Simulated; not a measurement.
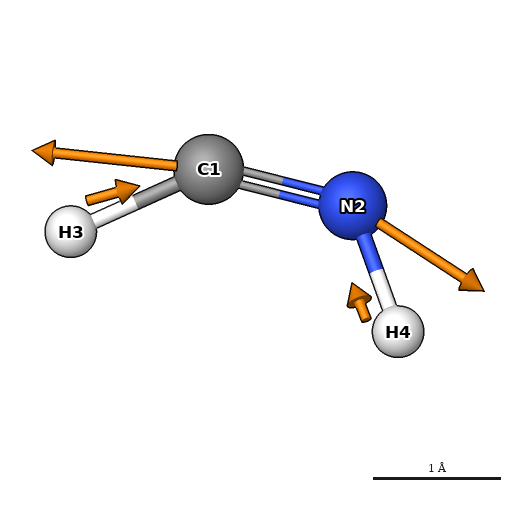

Arrows show the forces on the atoms, 0.2 Å of arrow for 1 eV/Å; forces under a tenth of the largest aren't drawn. State: neutral, doublet. Level of theory: r2SCAN-D4/def2-TZVPP.

### On which atom is the force largest, and how large is it?

On C1: 5.87 eV/Å.

### Which bond do the forces act along most?

C1–N2, now 1.176 Å: the forces push its atoms apart, so a first step downhill lengthens it.

List the force components in the frame of the picture (x right, y up, z towards the viewer), in eV/Å.

```json
{"atom": "C1", "Fx": "−5.78", "Fy": "0.62", "Fz": "−0.81"}
{"atom": "N2", "Fx": "4.22", "Fy": "−2.75", "Fz": "1.12"}
{"atom": "H3", "Fx": "2.15", "Fy": "0.61", "Fz": "0.32"}
{"atom": "H4", "Fx": "−0.59", "Fy": "1.52", "Fz": "−0.63"}
```

Cost: the r2SCAN-D4/def2-TZVPP run behind this (4 atoms in its input) took 1.4 s on 2 threads (processor not recorded). The program was a development build.
